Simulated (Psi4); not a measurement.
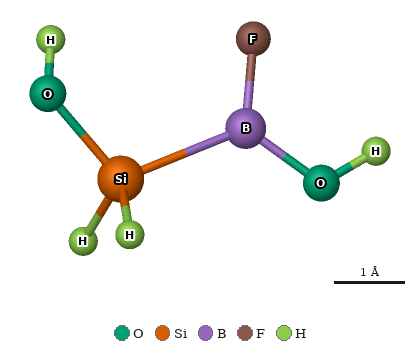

Figure 1. The input geometry (ball-and-stick view, seen at a tilt).

# BSiH4O2F: energy and gradient calculation (part 1 of 2)

BSiH4O2F, computed with B3LYP/aug-cc-pVDZ, RKS (Psi4 1.11).

The geometry comes from this level: PBE0-D4/def2-TZVP.

**Input file (bfh4o2si.py)**
```python
import psi4

psi4.set_memory(1600000000)
psi4.set_num_threads(1)
psi4.core.set_output_file('psi4.out', False)

m = psi4.geometry("""
0 1
O      1.152500     0.650100     1.703000
Si     0.837600    -0.439800     0.500200
B     -0.701500     0.194000    -0.670900
O     -0.968000    -0.381600    -1.859000
F     -1.488500     1.196900    -0.250400
H      0.401000     1.098100     2.092900
H      2.093300    -0.579800    -0.278100
H      0.493300    -1.781600     1.056300
H     -1.731300    -0.002600    -2.311100
symmetry c1
""")

psi4.set_options({
    'basis': 'aug-cc-pVDZ',
    'reference': 'rks',
    'scf_type': 'df',
    'basis_guess': True,
})

E, wfn = psi4.gradient("B3LYP", molecule=m, return_wfn=True)
print('gradient / Eh bohr^-1')
print(E.np.round(6))
print(f'energy = {wfn.energy():.10f} Eh')
for k, v in sorted(psi4.core.scalar_variables().items()):
    print(f'{k:45s} {v:18.10f}')
```

Run on 1 thread of Intel Xeon @ 2.50GHz (Skylake/Cascade Lake), 64 GiB of memory available, shared host.

Launched with:
```bash
python bfh4o2si.py
```

**The program's output**
```
gradient() will perform analytic gradient computation.

  //>>>>>>>>>>>>>>>>>>>>>>>>>>>>>>>>>>>//
  //      Guess SCF, pcseg-0 Basis     //
  //<<<<<<<<<<<<<<<<<<<<<<<<<<<<<<<<<<<//

   => Loading Basis Set <=

    Name: PCSEG-0
    Role: ORBITAL
    Keyword: BASIS

         ---------------------------------------------------------
                           SCF Castup computation
         ---------------------------------------------------------
                                   SCF
                              RKS Reference
                        1 Threads,   1525 MiB Core
         ---------------------------------------------------------

  ==> Geometry <==

    Molecular point group: c1
    Full point group: C1

    Geometry (in Angstrom), charge = 0, multiplicity = 1:

       Center              X                  Y                   Z               Mass
    ------------   -----------------  -----------------  -----------------  -----------------
         O            1.241340135156     0.484263674348     1.703852172507    15.994914619570
         SI           0.926440135156    -0.605636325652     0.501052172507    27.976926534650
         B           -0.612659864844     0.028163674348    -0.670047827493    11.009305360000
         O           -0.879159864844    -0.547436325652    -1.858147827493    15.994914619570
         F           -1.399659864844     1.031063674348    -0.249547827493    18.998403162730
         H            0.489840135156     0.932263674348     2.093752172507     1.007825032230
         H            2.182140135156    -0.745636325652    -0.277247827493     1.007825032230
         H            0.582140135156    -1.947436325652     1.057152172507     1.007825032230
         H           -1.642459864844    -0.168436325652    -2.310247827493     1.007825032230

  Running in c1 symmetry.

  Rotational constants: A =      0.23143  B =      0.07968  C =      0.06091 [cm^-1]
  Rotational constants: A =   6938.05847  B =   2388.71020  C =   1826.06606 [MHz]
  Nuclear repulsion =  215.356529037151603

  Charge       = 0
  Multiplicity = 1
  Electrons    = 48
  Nalpha       = 24
  Nbeta        = 24

  ==> Algorithm <==

  SCF Algorithm Type is DF.
  DIIS enabled.
  MOM disabled.
  Fractional occupation disabled.
  Guess Type is SAD.
  Energy threshold   = 1.00e-08
  Density threshold  = 1.00e-08
  Integral threshold = 1.00e-12

  ==> Primary Basis <==

  Basis Set: PCSEG-0
    Blend: PCSEG-0
    Number of shells: 35
    Number of basis functions: 57
    Number of Cartesian functions: 57
    Spherical Harmonics?: true
    Max angular momentum: 1

  ==> DFT Potential <==

   => LibXC <=

    Version 7.1.2

   => Composite Functional: B3LYP <=

    B3LYP Hyb-GGA Exchange-Correlation Functional

    Deriv               =              1
    GGA                 =           TRUE
    Meta                =          FALSE

    Exchange Hybrid     =           TRUE
    MP2 Hybrid          =          FALSE

   => Exchange Functionals <=

    0.0800   Slater exchange
    0.7200         Becke 88

   => Exact (HF) Exchange <=

    0.2000               HF

   => Correlation Functionals <=

    0.1900   Vosko, Wilk & Nusair (VWN5_RPA)
    0.8100   Lee, Yang & Parr

   => LibXC Density Thresholds  <==

    XC_HYB_GGA_XC_B3LYP:  1.00E-15

   => Molecular Quadrature <=

    Radial Scheme          =       TREUTLER
    Pruning Scheme         =           NONE
    Nuclear Scheme         =       TREUTLER

    Blocking Scheme        =         OCTREE
    BS radius alpha        =              1
    Pruning alpha          =              1
    Radial Points          =             75
    Spherical Points       =            302
    Total Points           =         194075
    Total Blocks           =           1496
    Max Points             =            256
    Max Functions          =             54
    Weights Tolerance      =       1.00E-15

   => Loading Basis Set <=

    Name: (PCSEG-0 AUX)
    Role: JKFIT
    Keyword: DF_BASIS_SCF

  ==> Integral Setup <==

  DFHelper Memory: AOs need 0.014 GiB; user supplied 0.888 GiB.
  SCF_SUBTYPE=INCORE selected. In-core MEM_DF algorithm will be used.
  Using in-core AOs.

  ==> MemDFJK: Density-Fitted J/K Matrices <==

    J tasked:                   Yes
    K tasked:                   Yes
    wK tasked:                   No
    Memory [MiB]:               908
    Algorithm:                 Core
    Schwarz Cutoff:           1E-12
    Mask sparsity (%):       5.8480
    Fitting Condition:        1E-10

   => Auxiliary Basis Set <=

  Basis Set: (PCSEG-0 AUX)
    Blend: DEF2-UNIVERSAL-JKFIT
    Number of shells: 162
    Number of basis functions: 506
    Number of Cartesian functions: 603
    Spherical Harmonics?: true
    Max angular momentum: 4

  Cached 100.0% of DFT collocation blocks in 0.230 [GiB].

  Minimum eigenvalue in the overlap matrix is 8.9950598563E-03.
  Reciprocal condition number of the overlap matrix is 2.1641852689E-03.
    Using symmetric orthogonalization.

  ==> Pre-Iterations <==

  SCF Guess: Superposition of Atomic Densities via on-the-fly atomic UHF (no occupation information).

   -------------------------
    Irrep   Nso     Nmo
   -------------------------
     A         57      57
   -------------------------
    Total      57      57
   -------------------------

  ==> Iterations <==

                           Total Energy        Delta E     RMS |[F,P]|

   @DF-RKS iter SAD:  -565.45781353825419   -5.65458e+02   0.00000e+00
   @DF-RKS iter   1:  -565.78670055138844   -3.28887e-01   1.52935e-02 ADIIS/DIIS
   @DF-RKS iter   2:  -565.34448661041267    4.42214e-01   2.38641e-02 ADIIS/DIIS
   @DF-RKS iter   3:  -566.03561018478024   -6.91124e-01   2.13466e-03 ADIIS/DIIS
   @DF-RKS iter   4:  -566.04080922871253   -5.19904e-03   1.06919e-03 ADIIS/DIIS
   @DF-RKS iter   5:  -566.04178317977949   -9.73951e-04   2.53324e-04 ADIIS/DIIS
   @DF-RKS iter   6:  -566.04186814407376   -8.49643e-05   6.05530e-05 DIIS
   @DF-RKS iter   7:  -566.04187202731032   -3.88324e-06   2.42237e-05 DIIS
   @DF-RKS iter   8:  -566.04187274985406   -7.22544e-07   3.54490e-06 DIIS
   @DF-RKS iter   9:  -566.04187277365213   -2.37981e-08   4.97796e-07 DIIS
   @DF-RKS iter  10:  -566.04187277407743   -4.25302e-10   1.26930e-07 DIIS
   @DF-RKS iter  11:  -566.04187277410620   -2.87628e-11   1.40577e-08 DIIS
   @DF-RKS iter  12:  -566.04187277410620    0.00000e+00   1.73665e-09 DIIS
  Energy and wave function converged.

  ==> Post-Iterations <==

   Electrons on quadrature grid:
      Ntotal   =   48.0000082899 ; deviation = 8.290e-06

    Orbital Energies [Eh]
    ---------------------

    Doubly Occupied:

       1A    -66.107051     2A    -24.715401     3A    -19.189271
       4A    -19.121216     5A     -6.849205     6A     -5.237501
       7A     -3.678173     8A     -3.675973     9A     -3.675778
      10A     -1.230787    11A     -1.073701    12A     -1.002778
      13A     -0.614425    14A     -0.569389    15A     -0.546976
      16A     -0.498651    17A     -0.477616    18A     -0.452247
      19A     -0.389672    20A     -0.386481    21A     -0.376116
      22A     -0.366053    23A     -0.305234    24A     -0.282014

    Virtual:

      25A     -0.019814    26A      0.011950    27A      0.041194
      28A      0.082553    29A      0.127264    30A      0.135475
      31A      0.146591    32A      0.186479    33A      0.247297
      34A      0.309486    35A      0.435778    36A      0.461643
      37A      0.567936    38A      0.585710    39A      0.604371
      40A      0.620677    41A      0.670014    42A      0.746758
      43A      0.766911    44A      0.781555    45A      0.811688
      46A      1.271580    47A      1.288539    48A      1.421804
      49A      1.476278    50A      1.530082    51A      1.570559
      52A      1.692815    53A      1.701384    54A      1.760060
      55A      1.847766    56A      2.013852    57A      2.158235

    Final Occupation by Irrep:
              A
    DOCC [    24 ]
    NA   [    24 ]
    NB   [    24 ]

  @DF-RKS Final Energy:  -566.04187277410620

   => Energetics <=

    Nuclear Repulsion Energy =            215.3565290371516028
    One-Electron Energy =               -1209.8694671600376296
    Two-Electron Energy =                 472.1761494866285034
    DFT Exchange-Correlation Energy =     -43.7050841378487647
    Empirical Dispersion Energy =           0.0000000000000000
    VV10 Nonlocal Energy =                  0.0000000000000000
    Total Energy =                       -566.0418727741063094

Computation Completed

  //>>>>>>>>>>>>>>>>>>>>>>>>>>>>>>>>>>>//
  //               B3LYP               //
  //<<<<<<<<<<<<<<<<<<<<<<<<<<<<<<<<<<<//

   => Loading Basis Set <=

    Name: AUG-CC-PVDZ
    Role: ORBITAL
    Keyword: BASIS

         ---------------------------------------------------------
                                   SCF
                              RKS Reference
                        1 Threads,   1525 MiB Core
         ---------------------------------------------------------

  ==> Geometry <==

    Molecular point group: c1
    Full point group: C1

    Geometry (in Angstrom), charge = 0, multiplicity = 1:

       Center              X                  Y                   Z               Mass
    ------------   -----------------  -----------------  -----------------  -----------------
         O            1.241340135156     0.484263674348     1.703852172507    15.994914619570
         SI           0.926440135156    -0.605636325652     0.501052172507    27.976926534650
         B           -0.612659864844     0.028163674348    -0.670047827493    11.009305360000
         O           -0.879159864844    -0.547436325652    -1.858147827493    15.994914619570
         F           -1.399659864844     1.031063674348    -0.249547827493    18.998403162730
         H            0.489840135156     0.932263674348     2.093752172507     1.007825032230
         H            2.182140135156    -0.745636325652    -0.277247827493     1.007825032230
         H            0.582140135156    -1.947436325652     1.057152172507     1.007825032230
         H           -1.642459864844    -0.168436325652    -2.310247827493     1.007825032230

  Running in c1 symmetry.

  Rotational constants: A =      0.23143  B =      0.07968  C =      0.06091 [cm^-1]
  Rotational constants: A =   6938.05847  B =   2388.71020  C =   1826.06606 [MHz]
  Nuclear repulsion =  215.356529037151603

  Charge       = 0
  Multiplicity = 1
  Electrons    = 48
  Nalpha       = 24
  Nbeta        = 24

  ==> Algorithm <==

  SCF Algorithm Type is DF.
  DIIS enabled.
  MOM disabled.
  Fractional occupation disabled.
  Guess Type is SAD.
  Energy threshold   = 1.00e-08
  Density threshold  = 1.00e-08
  Integral threshold = 1.00e-12

  ==> Primary Basis <==

  Basis Set: AUG-CC-PVDZ
    Blend: AUG-CC-PVDZ
    Number of shells: 67
    Number of basis functions: 155
    Number of Cartesian functions: 165
    Spherical Harmonics?: true
    Max angular momentum: 2

  ==> DFT Potential <==

   => LibXC <=

    Version 7.1.2

   => Composite Functional: B3LYP <=

    B3LYP Hyb-GGA Exchange-Correlation Functional

    Deriv               =              1
    GGA                 =           TRUE
    Meta                =          FALSE

    Exchange Hybrid     =           TRUE
    MP2 Hybrid          =          FALSE

   => Exchange Functionals <=

    0.0800   Slater exchange
    0.7200         Becke 88

   => Exact (HF) Exchange <=

    0.2000               HF

   => Correlation Functionals <=

    0.1900   Vosko, Wilk & Nusair (VWN5_RPA)
    0.8100   Lee, Yang & Parr

   => LibXC Density Thresholds  <==

    XC_HYB_GGA_XC_B3LYP:  1.00E-15

   => Molecular Quadrature <=

    Radial Scheme          =       TREUTLER
    Pruning Scheme         =           NONE
    Nuclear Scheme         =       TREUTLER

    Blocking Scheme        =         OCTREE
    BS radius alpha        =              1
    Pruning alpha          =              1
    Radial Points          =             75
    Spherical Points       =            302
    Total Points           =         196154
    Total Blocks           =           1506
    Max Points             =            256
    Max Functions          =            155
    Weights Tolerance      =       1.00E-15

   => Loading Basis Set <=

    Name: (AUG-CC-PVDZ AUX)
    Role: JKFIT
    Keyword: DF_BASIS_SCF

  Computing basis projection from PCSEG-0 to AUG-CC-PVDZ

  ==> Integral Setup <==

  DFHelper Memory: AOs need 0.113 GiB; user supplied 0.364 GiB.
  SCF_SUBTYPE=INCORE selected. In-core MEM_DF algorithm will be used.
  Using in-core AOs.

  ==> MemDFJK: Density-Fitted J/K Matrices <==
```

The Psi4 run behind this (9 atoms in its input) took 33 s (wall time) on one thread of Intel Xeon Platinum 8259CL (Skylake/Cascade Lake). The machine was shared, so the time is rough.
